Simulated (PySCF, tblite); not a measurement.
# C₄H₁₄Ge₂Si: geometry, infrared bands and NMR shifts

Aim: predict the infrared bands and NMR shifts of C₄H₁₄Ge₂Si (`C=[C](C)[Ge@@H]([GeH3])[CH2][SiH3]`).

Computed with tblite 0.8.0 and PySCF 2.14.0, with density-fitted response routines of our own, on a single molecule in the gas phase. Atoms count from 0, in the outputs and in this text.

## 1. The molecule as given

21 atoms, charge 0, multiplicity 1; geometry from: force field or distance geometry start.

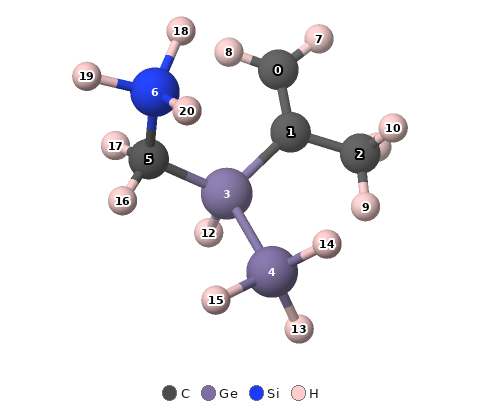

As it starts; carbon dark grey, germanium purple, silicon blue, hydrogen pink, atoms numbered.

## 2. Relaxing the molecule with GFN2-xTB

The job: settings as JSON, then the geometry in Å.

```
{"job": {"kind": "relax", "xc": "GFN2-xTB", "basis": "xTB"}, "charge": 0, "multiplicity": 1}
C     -0.932200    -2.109300    -0.295200
C     -1.225000    -0.812500    -0.139600
C     -2.545000    -0.497300     0.502200
Ge    -0.073900     0.620200    -0.633200
Ge    -0.321000     2.485900     0.864800
C      1.765800     0.197900    -0.832900
Si     2.552800    -0.856200     0.444000
H     -1.670300    -2.848000     0.031900
H      0.012900    -2.380500    -0.741400
H     -2.715000     0.606200     0.565100
H     -2.650400    -0.892200     1.513700
H     -3.372800    -0.899900    -0.146600
H     -0.594100     1.119900    -2.004800
H     -1.462300     3.383000     0.271000
H     -0.685900     2.071700     2.295100
H      0.985800     3.321600     0.813500
H      2.329400     1.183800    -0.854000
H      1.926400    -0.230000    -1.855500
H      2.055000    -2.233700     0.520600
H      3.984500    -0.992800     0.039300
H      2.626400    -0.220800     1.796300
```

Launch:

```bash
OMP_NUM_THREADS=1 python probes_run.py task.json out
```

One launch serves the whole session: the jobs run in the order shown.

Log:

```text
step      E/eV     max force
  0    -577.35788    2.559
  1    -577.58888    1.073
  2    -577.65152    0.936
  3    -577.68884    0.455
  4    -577.73067    0.457
  5    -577.75188    0.395
  6    -577.77069    0.355
  7    -577.78341    0.322
  8    -577.79453    0.351
  9    -577.80315    0.236
 10    -577.80925    0.234
 11    -577.81257    0.188
 12    -577.81497    0.122
 13    -577.81717    0.121
 14    -577.81896    0.106
 15    -577.82031    0.077
 16    -577.82136    0.061
 17    -577.82227    0.068
 18    -577.82313    0.079
 19    -577.82394    0.082
 20    -577.82475    0.081
 21    -577.82569    0.078
 22    -577.82687    0.114
 23    -577.82818    0.119
 24    -577.82941    0.092
 25    -577.83046    0.070
 26    -577.83148    0.088
 27    -577.83267    0.112
 28    -577.83401    0.109
 29    -577.83537    0.085
 30    -577.83675    0.081
 31    -577.83829    0.105
 32    -577.84004    0.125
 33    -577.84190    0.114
 34    -577.84374    0.095
 35    -577.84563    0.100
 36    -577.84780    0.142
 37    -577.85004    0.159
 38    -577.85186    0.126
 39    -577.85313    0.086
 40    -577.85416    0.095
 41    -577.85522    0.076
 42    -577.85627    0.100
 43    -577.85719    0.099
 44    -577.85797    0.092
 45    -577.85897    0.083
 46    -577.86037    0.083
 47    -577.86146    0.073
 48    -577.86224    0.062
 49    -577.86295    0.059
 50    -577.86364    0.077
 51    -577.86435    0.065
 52    -577.86498    0.066
 53    -577.86553    0.052
 54    -577.86601    0.043
 55    -577.86652    0.054
 56    -577.86710    0.060
 57    -577.86778    0.060
 58    -577.86844    0.056
 59    -577.86899    0.049
 60    -577.86951    0.054
 61    -577.87013    0.077
 62    -577.87091    0.081
 63    -577.87167    0.072
 64    -577.87222    0.056
 65    -577.87265    0.042
 66    -577.87309    0.057
 67    -577.87361    0.064
 68    -577.87410    0.056
 69    -577.87448    0.055
 70    -577.87484    0.046
 71    -577.87531    0.062
 72    -577.87615    0.082
 73    -577.87678    0.060
 74    -577.87734    0.052
 75    -577.87783    0.060
 76    -577.87841    0.071
 77    -577.87906    0.072
 78    -577.87956    0.053
 79    -577.87986    0.034
 80    -577.88011    0.047
 81    -577.88051    0.084
 82    -577.88118    0.113
 83    -577.88209    0.112
 84    -577.88298    0.076
 85    -577.88364    0.067
 86    -577.88419    0.065
 87    -577.88475    0.061
 88    -577.88578    0.057
 89    -577.88636    0.073
 90    -577.88718    0.088
 91    -577.88802    0.088
 92    -577.88908    0.084
 93    -577.88997    0.083
 94    -577.89016    0.108
 95    -577.89116    0.070
 96    -577.89175    0.069
 97    -577.89342    0.083
 98    -577.89461    0.093
 99    -577.89571    0.080
100    -577.89689    0.072
101    -577.89769    0.067
102    -577.89874    0.080
103    -577.90004    0.084
104    -577.90189    0.096
105    -577.90349    0.113
106    -577.90540    0.114
107    -577.90742    0.118
108    -577.91013    0.145
109    -577.91272    0.113
110    -577.91524    0.061
111    -577.91630    0.061
112    -577.91705    0.084
113    -577.91765    0.074
114    -577.91857    0.080
115    -577.91991    0.080
116    -577.92090    0.072
117    -577.92172    0.058
118    -577.92218    0.071
119    -577.92258    0.044
120    -577.92291    0.047
121    -577.92333    0.048
122    -577.92384    0.044
123    -577.92435    0.043
124    -577.92461    0.028
125    -577.92480    0.030
126    -577.92496    0.034
127    -577.92514    0.030
128    -577.92533    0.035
129    -577.92555    0.030
130    -577.92573    0.031
131    -577.92584    0.023
132    -577.92592    0.019
133    -577.92601    0.022
134    -577.92616    0.029
135    -577.92629    0.031
136    -577.92644    0.028
137    -577.92657    0.026
138    -577.92671    0.026
139    -577.92687    0.037
140    -577.92704    0.036
141    -577.92716    0.024
142    -577.92725    0.036
143    -577.92734    0.030
144    -577.92751    0.035
145    -577.92767    0.037
146    -577.92787    0.030
147    -577.92802    0.023
148    -577.92814    0.027
149    -577.92823    0.027
150    -577.92830    0.021
151    -577.92837    0.019
152    -577.92844    0.020
153    -577.92851    0.023
154    -577.92861    0.030
155    -577.92874    0.025
156    -577.92887    0.032
157    -577.92900    0.032
158    -577.92912    0.026
159    -577.92922    0.021
160    -577.92931    0.022
161    -577.92943    0.025
162    -577.92958    0.031
163    -577.92976    0.026
164    -577.92992    0.028
165    -577.93004    0.029
166    -577.93014    0.030
167    -577.93022    0.022
168    -577.93028    0.014
169    -577.93031    0.010
170    -577.93034    0.014
171    -577.93037    0.015
172    -577.93041    0.015
173    -577.93047    0.016
174    -577.93052    0.017
175    -577.93055    0.015
176    -577.93059    0.014
177    -577.93063    0.017
178    -577.93069    0.020
179    -577.93076    0.024
180    -577.93086    0.029
181    -577.93096    0.026
182    -577.93104    0.020
183    -577.93109    0.017
184    -577.93114    0.016
185    -577.93121    0.022
186    -577.93129    0.024
187    -577.93138    0.021
188    -577.93147    0.023
189    -577.93156    0.022
190    -577.93165    0.023
191    -577.93174    0.023
192    -577.93182    0.021
193    -577.93189    0.024
194    -577.93198    0.024
195    -577.93207    0.022
196    -577.93217    0.023
197    -577.93229    0.025
198    -577.93241    0.024
199    -577.93251    0.024
200    -577.93259    0.021
201    -577.93263    0.013
202    -577.93267    0.014
203    -577.93270    0.014
204    -577.93273    0.015
205    -577.93275    0.010
```

Hardware: 1 thread of Arm Neoverse V1, shared host.

Step by step: (not every step is listed)

| step | energy from step 0 (eV) | largest force (eV/Å) |
| --- | --- | --- |
| 0 | 0.0000 | 2.5589 |
| 1 | -0.2310 | 1.0731 |
| 2 | -0.2936 | 0.9357 |
| 3 | -0.3310 | 0.4545 |
| 4 | -0.3728 | 0.4571 |
| 5 | -0.3940 | 0.3955 |
| 6 | -0.4128 | 0.3548 |
| 7 | -0.4255 | 0.3225 |
| 8 | -0.4366 | 0.3507 |
| 27 | -0.4748 | 0.1118 |
| 46 | -0.5025 | 0.0834 |
| 65 | -0.5148 | 0.0423 |
| 84 | -0.5251 | 0.0758 |
| 103 | -0.5422 | 0.0844 |
| 122 | -0.5660 | 0.0443 |
| 141 | -0.5693 | 0.0238 |
| 160 | -0.5714 | 0.0224 |
| 179 | -0.5729 | 0.0239 |
| 198 | -0.5745 | 0.0244 |
| 200 | -0.5747 | 0.0215 |
| 201 | -0.5747 | 0.0132 |
| 202 | -0.5748 | 0.0140 |
| 203 | -0.5748 | 0.0140 |
| 204 | -0.5748 | 0.0146 |
| 205 | -0.5749 | 0.0096 |

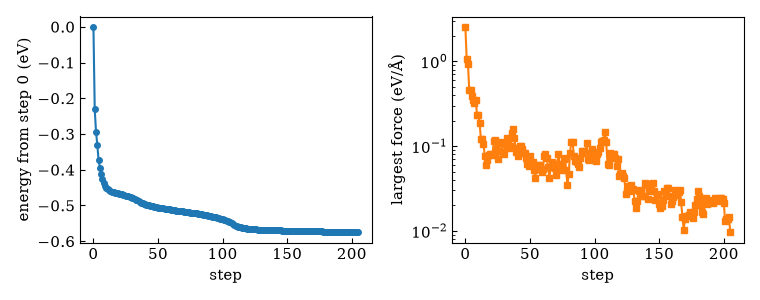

Energy and largest force along the relaxation.

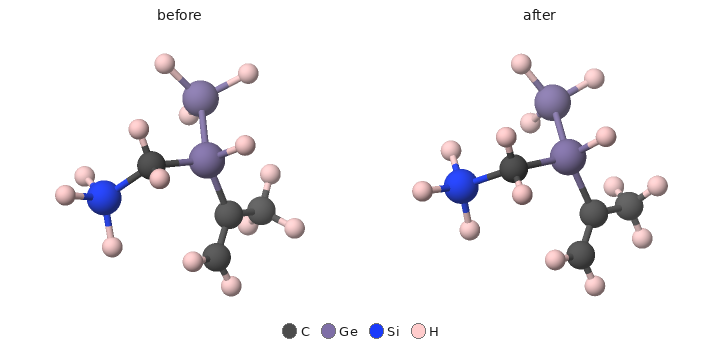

The geometry before (left) and after (right).

Close pairs (by a distance rule), those that changed most:

| bond | before (Å) | after (Å) | change (Å) |
| --- | --- | --- | --- |
| Ge3–C5 | 1.898 | 1.984 | +0.086 |
| C1–Ge3 | 1.903 | 1.974 | +0.071 |
| Ge4–H13 | 1.568 | 1.503 | -0.065 |
| C5–Si6 | 1.833 | 1.897 | +0.064 |
| Ge4–H15 | 1.552 | 1.502 | -0.050 |
| C5–H16 | 1.136 | 1.090 | -0.046 |
| C2–H11 | 1.126 | 1.089 | -0.038 |
| C5–H17 | 1.120 | 1.089 | -0.031 |

The next job starts from the end point, and lists it.

## 3. Infrared spectrum with GFN2-xTB

The job: settings as JSON, then the geometry in Å.

```
{"job": {"kind": "ir", "xc": "GFN2-xTB", "basis": "xTB"}, "charge": 0, "multiplicity": 1}
C     -0.990657    -2.109087    -0.419978
C     -1.320040    -0.839060    -0.251949
C     -2.655888    -0.419199     0.273388
Ge    -0.079112     0.642469    -0.656545
Ge    -0.183586     2.275973     1.093436
C      1.773576     0.029474    -1.012726
Si     2.648827    -0.605100     0.546414
H     -1.672975    -2.916920    -0.195311
H     -0.021074    -2.397988    -0.793520
H     -3.147186     0.238347    -0.445316
H     -2.526071     0.145417     1.200002
H     -3.300516    -1.274174     0.469514
H     -0.610731     1.304464    -1.934008
H     -1.400187     3.158696     1.061302
H     -0.200877     1.691879     2.478557
H      0.961903     3.247317     1.121679
H      2.332414     0.870199    -1.424084
H      1.753959    -0.741582    -1.781388
H      1.954327    -1.785641     1.067070
H      4.029424    -0.953969     0.195909
H      2.645551     0.455429     1.561784
```

Log:

```text
mode    cm-1     km/mol
  1      26.2      0.08
  2      57.5      0.00
  3      65.7      0.65
  4      77.8      0.47
  5      79.7      0.68
  6      97.8      0.31
  7     140.8      0.36
  8     146.8      1.70
  9     168.6      1.37
 10     237.7      1.66
 11     265.2      9.32
 12     319.7     15.95
 13     337.6     22.45
 14     382.2     24.59
 15     396.9     14.79
 16     472.3      2.56
 17     495.0     10.32
 18     535.1      1.81
 19     579.4     17.03
 20     623.7    284.94
 21     654.3    340.55
 22     685.0    120.21
 23     699.3    184.15
 24     764.9      9.93
 25     777.4    193.53
 26     785.7    220.84
 27     793.7    254.14
 28     809.4    554.94
 29     876.6    146.46
 30     878.7    131.46
 31     897.8     35.67
 32     954.1      2.67
 33     983.4      2.16
 34    1002.8      8.77
 35    1034.7      0.28
 36    1084.4     48.92
 37    1181.4      4.60
 38    1390.8      4.47
 39    1413.4      1.24
 40    1435.2      1.58
 41    1470.5      7.42
 42    1473.4      5.34
 43    1689.8      3.28
 44    1763.0    532.41
 45    1902.6    250.51
 46    1998.1    601.60
 47    2003.8    516.97
 48    2211.9    259.69
 49    2237.7    361.31
 50    2243.4    277.28
 51    2956.3     34.00
 52    2961.0     32.53
 53    2975.0     27.20
 54    2985.1     20.66
 55    3015.7     39.98
 56    3051.9     61.19
 57    3088.5     47.26
```

Hardware: 1 thread of Arm Neoverse V1, shared host.

Which atoms move in the most intense modes:

```csv
cm⁻¹,km/mol,atoms
624,284.9,H12 63 %
654,340.6,"H12 39 %, C5 20 %"
809,554.9,"H13 19 %, H14 18 %, H15 18 %"
1763,532.4,H12 98 %
1998,601.6,"H13 55 %, H14 43 %"
2004,517.0,"H15 68 %, H14 21 %"
2238,361.3,H19 96 %
2243,277.3,H18 96 %
```

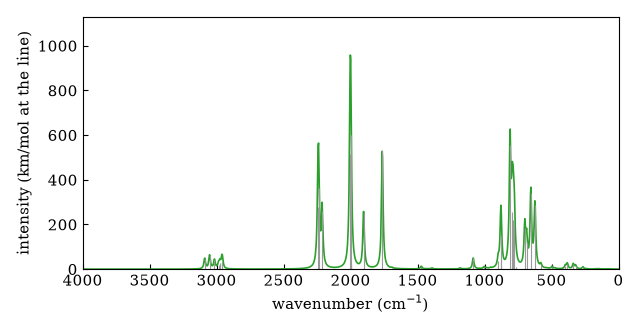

The infrared spectrum from these modes, unscaled. Lines are broadened to a width of 14 cm⁻¹ (Lorentzian).

## 4. Shielding tensors: PBE0/pcSseg-1

Settings changed since step 3:

```diff
@@ -1,2 +1,2 @@
-{"job": {"kind": "ir", "xc": "GFN2-xTB", "basis": "xTB"}, "charge": 0, "multiplicity": 1}
+{"job": {"kind": "nmr", "xc": "PBE0", "basis": "pcSseg-1"}, "charge": 0, "multiplicity": 1}
 C     -0.990657    -2.109087    -0.419978
```

With the program's defaults for keys left out, this is: GIAO PBE0/pcSseg-1 NMR shielding, non-relativistic, gas phase.

Log:

```text
coarse grid: 76576 points
cycle   1  E = -4602.8898904182  dE = -1.013e+00  |g| = 1.238e+00  |ddm| = 4.232e+00
cycle   2  E = -4602.8340432113  dE =  5.585e-02  |g| = 1.258e+00  |ddm| = 1.287e+00
cycle   3  E = -4603.0055307502  dE = -1.715e-01  |g| = 1.343e-01  |ddm| = 8.802e-01
cycle   4  E = -4603.0088066828  dE = -3.276e-03  |g| = 4.817e-02  |ddm| = 1.735e-01
cycle   5  E = -4603.0094028270  dE = -5.961e-04  |g| = 1.245e-02  |ddm| = 5.316e-02
cycle   6  E = -4603.0094389386  dE = -3.611e-05  |g| = 3.791e-03  |ddm| = 1.286e-02
cycle   7  E = -4603.0094421046  dE = -3.166e-06  |g| = 1.080e-03  |ddm| = 3.643e-03
final grid: 158048 points
cycle   8  E = -4603.0094413321  dE =  7.179e-08  |g| = 1.580e-03  |ddm| = 5.351e-03
cycle   9  E = -4603.0094403299  dE =  1.002e-06  |g| = 2.565e-03  |ddm| = 3.968e-03
cycle  10  E = -4603.0094419662  dE = -1.636e-06  |g| = 2.609e-04  |ddm| = 2.309e-03
cycle  11  E = -4603.0094419834  dE = -1.721e-08  |g| = 3.973e-05  |ddm| = 2.514e-04
cycle  12  E = -4603.0094419837  dE = -3.311e-10  |g| = 8.128e-06  |ddm| = 4.631e-05
converged SCF energy = -4603.0094419837

GIAO shielding tensors (ppm)
atom      isotropic    diamagn.    paramagn.     s11        s22        s33       span
  0 C       55.887     255.222    -199.335    -56.808     76.165    148.306    205.114
  1 C       34.129     266.303    -232.174    -76.946     15.732    163.601    240.547
  2 C      157.833     247.333     -89.500    140.967    147.429    185.101     44.134
  3 Ge    1466.291    2757.716   -1291.425   1346.358   1463.538   1588.977    242.618
  4 Ge    1692.001    2756.681   -1064.679   1667.785   1678.246   1729.974     62.189
  5 C      197.814     256.425     -58.611    187.385    200.627    205.431     18.046
  6 Si     423.166     880.220    -457.055    399.386    405.014    465.098     65.712
  7 H       25.545      31.238      -5.693     22.409     24.557     29.668      7.259
  8 H       26.285      34.574      -8.289     22.684     24.233     31.939      9.254
  9 H       29.650      29.477       0.173     25.290     28.620     35.040      9.751
 10 H       29.674      30.772      -1.098     23.900     31.780     33.342      9.441
 11 H       29.642      29.466       0.176     25.483     27.426     36.016     10.532
 12 H       26.811      30.954      -4.143     20.517     21.528     38.388     17.871
 13 H       28.431      29.638      -1.206     21.338     22.843     41.112     19.774
 14 H       28.449      30.260      -1.811     21.999     23.186     40.162     18.164
 15 H       28.549      29.839      -1.290     21.304     23.412     40.931     19.627
 16 H       31.705      31.403       0.302     25.764     28.779     40.572     14.808
 17 H       31.372      32.621      -1.249     25.587     28.242     40.287     14.700
 18 H       27.698      30.513      -2.815     23.404     27.336     32.355      8.951
 19 H       27.525      28.637      -1.112     23.582     24.618     34.376     10.794
 20 H       27.807      30.166      -2.359     22.819     28.779     31.824      9.005
```

Run time: 97 s. Hardware: 1 thread of Arm Neoverse V1, shared host; peak memory 1.2 GiB.

Shifts follow as δ = σ(reference) − σ, with reference shieldings (ppm) from runs at the same level and on the same kind of geometry: 1H TMS 31.72, 13C TMS 186.9, 29Si TMS 349.2, 73Ge GeMe4 1331. The references are single molecules in the gas phase. Atoms listed in one row are averaged.

| atoms | environment | σ (ppm) | δ (ppm) |
| --- | --- | --- | --- |
| C1 | fully substituted alkene carbon | 34.1 | 152.8 |
| C0 | terminal =CH2 carbon | 55.9 | 131.0 |
| C2 | allylic methyl carbon | 157.8 | 29.1 |
| C5 | sp3 CH2 bonded to Ge and Si | 197.8 | -10.9 |
| H7 | hydrogen on a terminal =CH2 carbon | 25.54 | 6.17 |
| H8 | hydrogen on a terminal =CH2 carbon | 26.29 | 5.43 |
| H12 | hydrogen on a germanium bonded to 2 C, Ge | 26.81 | 4.91 |
| H18, H19, H20 | hydrogen on a silicon bonded to C | 27.68 | 4.04 |
| H13, H14, H15 | hydrogen on a germanium bonded to Ge | 28.48 | 3.24 |
| H9, H10, H11 | hydrogen on an allylic methyl carbon | 29.66 | 2.06 |
| H17 | hydrogen on an sp3 CH2 bonded to Ge and Si | 31.37 | 0.34 |
| H16 | hydrogen on an sp3 CH2 bonded to Ge and Si | 31.71 | 0.01 |
| Ge3 | germanium bonded to 2 C, Ge, H | 1466 | -135 |
| Ge4 | germanium bonded to Ge, 3 H | 1692 | -361 |
| Si6 | silicon bonded to C, 3 H | 423.2 | -74.0 |

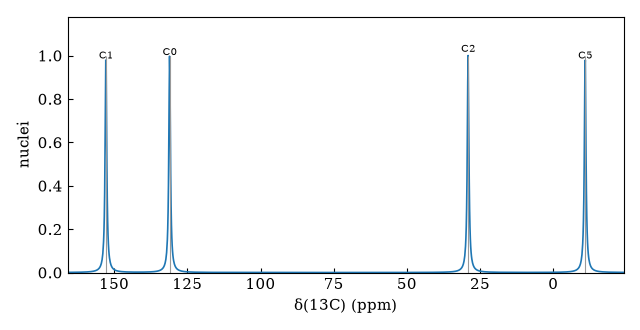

13C lines at the computed shifts, without couplings. Lines are broadened to a width of 0.65 ppm (Lorentzian).

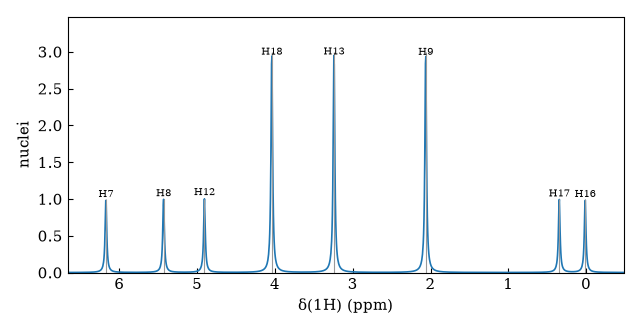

1H lines at the computed shifts, without couplings. Lines are broadened to a width of 0.02 ppm (Lorentzian).

Charges from the same density, by scheme (e):

```
atoms  Mulliken    IAO  Hirshfeld  ESP fit
   C0     -0.07  -0.31      -0.11    -0.59
   C1     -0.67  -0.19      -0.07     0.21
   C2     -0.18  -0.42      -0.12    -0.51
  Ge3      0.45   0.52       0.28     0.21
  Ge4     -0.04   0.17       0.19     0.12
   C5     -0.78  -0.77      -0.24    -0.48
  Si6      0.51   0.60       0.30     0.39
```

Hirshfeld charges:

C0 -0.11; C1 -0.07; C2 -0.12; Ge3 0.28; Ge4 0.19; C5 -0.24; Si6 0.30; H7 0.04; H8 0.04; H9 0.04; H10 0.04; H11 0.05; H12 -0.08; H13 -0.07; H14 -0.07; H15 -0.07; H16 0.04; H17 0.04; H18 -0.08; H19 -0.08; H20 -0.08

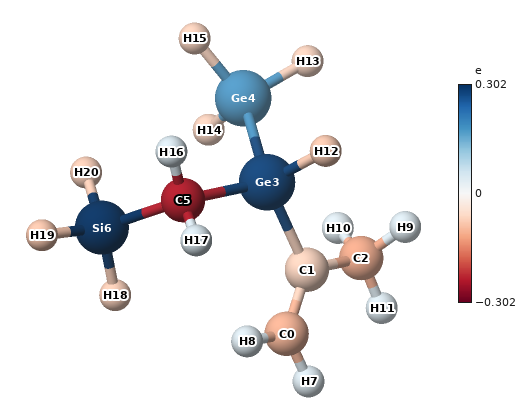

Hirshfeld charges, as colours on the atoms.

Mayer bond orders: C0–C1 1.98, C1–C2 1.05, C1–Ge3 0.81, Ge3–Ge4 0.93, Ge3–C5 0.97, C5–Si6 0.90.

## 5. What came out

| quantity | value |
| --- | --- |
| strongest single infrared mode (GFN2-xTB) | 1998 cm⁻¹, 602 km/mol |
| zero-point energy (GFN2-xTB) | 92.4 kcal/mol |
| 13C shifts against TMS (PBE0/pcSseg-1) | 152.8, 131.0, 29.1, -10.9 ppm |
| 1H shifts against TMS (PBE0/pcSseg-1, means over atoms taken as alike) | 6.17, 5.43, 4.91, 4.04, 3.24, 2.06, 0.34, 0.01 ppm |
| 73Ge shifts against GeMe4 (PBE0/pcSseg-1) | -135, -361 ppm |
| 29Si shifts against TMS (PBE0/pcSseg-1) | -74.0 ppm |

In words: Relaxing lowered the energy by 0.575 eV in 205 steps; the close pair that moved most is Ge3–C5, from 1.898 to 1.984 Å. All 57 modes are real, so the xTB geometry is a minimum. The strongest single mode, at 1998 cm⁻¹, moves mainly H13 and H14. Unscaled tight-binding wavenumbers are off by several per cent, some by more. Its intensities can rank the bands wrongly. Spin-orbit coupling is left out, which matters for shieldings and couplings at and beside the heavy atoms.
